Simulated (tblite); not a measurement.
Run report: C6H8OSSi, frequency calculation

System: C6H8OSSi.
Method: GFN2-xTB harmonic vibrations, gas phase (tblite 0.8.0).

It belongs to a series of runs on one base structure; here: H on C replaced by ethynyl.

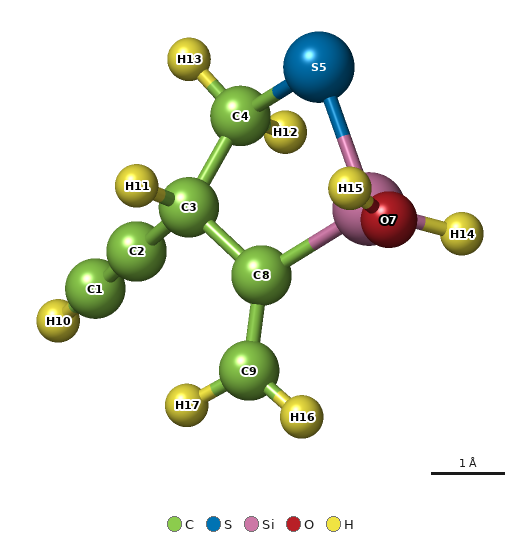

**Figure 1.** The structure as given in the input (ball-and-stick view, seen at a tilt; atoms are numbered from 1 in the order of the input).

Input file:
```
{"job": {"kind": "ir", "xc": "GFN2-xTB", "basis": "xTB"}, "charge": 0, "multiplicity": 1}
C      2.639230    -1.424699    -0.839979
C      1.866352    -0.704522    -0.277674
C      0.904258     0.139011     0.403811
C      0.743357    -0.334673     1.852299
S     -0.609914     0.574467     2.673826
Si    -1.864253     0.430295     0.934585
O     -2.789436     1.742371     0.723732
C     -0.446043     0.160337    -0.284460
C     -0.588720     0.004941    -1.591962
H      3.327409    -2.043466    -1.333714
H      1.289909     1.168503     0.422262
H      0.502848    -1.397883     1.884006
H      1.647207    -0.157028     2.432539
H     -2.831171    -0.648980     1.008106
H     -2.488573     2.624295     0.932183
H     -1.561889     0.037894    -2.051570
H      0.252434    -0.158834    -2.248437
```

The first line tells a small driver script what to run in tblite; the rest is the geometry in Å.

Run as:
```bash
OMP_NUM_THREADS=1 python <driver script> task.json out
```

What the program printed:
```
mode    cm-1     km/mol
  1      34.1      0.12
  2     111.1      1.16
  3     118.0      0.53
  4     146.8      1.04
  5     174.0     30.32
  6     211.9     30.24
  7     235.3     76.24
  8     300.8     10.14
  9     309.0      3.23
 10     355.0     17.61
 11     402.8      1.21
 12     428.8      6.37
 13     504.5     25.10
 14     522.2     17.52
 15     583.0    160.30
 16     637.3     50.89
 17     654.5     14.95
 18     660.8     29.02
 19     690.1     43.30
 20     733.1     19.77
 21     752.6      7.31
 22     794.5    400.60
 23     846.3      7.63
 24     916.4     18.01
 25     927.0    235.62
 26     942.4      4.86
 27    1025.2      4.12
 28    1066.0      3.88
 29    1109.1      1.73
 30    1166.2      9.83
 31    1205.3      3.85
 32    1246.9      0.63
 33    1276.9      7.20
 34    1409.6      0.51
 35    1460.5      0.66
 36    1684.2      9.28
 37    2287.8     12.38
 38    2356.7    231.16
 39    2877.9     23.51
 40    2977.7     19.58
 41    3011.8      9.82
 42    3079.4     25.90
 43    3117.7     26.09
 44    3396.8      4.36
 45    3643.0     44.26
```

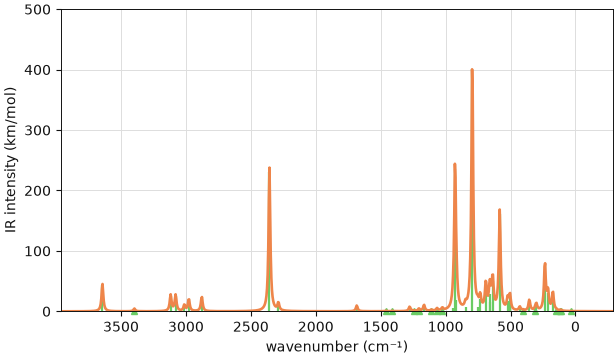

**Figure 2.** Harmonic infrared spectrum, unscaled: sticks (degenerate modes added up, dark ones marked on the axis) with a Lorentzian envelope of 16 cm⁻¹ full width, scaled to the tallest stick. 45 modes from 34 to 3643 cm⁻¹, none imaginary. The strongest line is at 794 cm⁻¹ (401 km/mol).

Summary:

| quantity | value |
| --- | --- |
| outcome | converged |
| total energy | −705.8010 eV |
| zero-point energy | 74.8970 kcal/mol |
| hardware | 1 CPU thread, shared host |
| wall time | 1.4 s |
| peak memory | 0.18 GiB |

Hardware: one thread of Arm Neoverse N1. The machine was shared with other jobs.
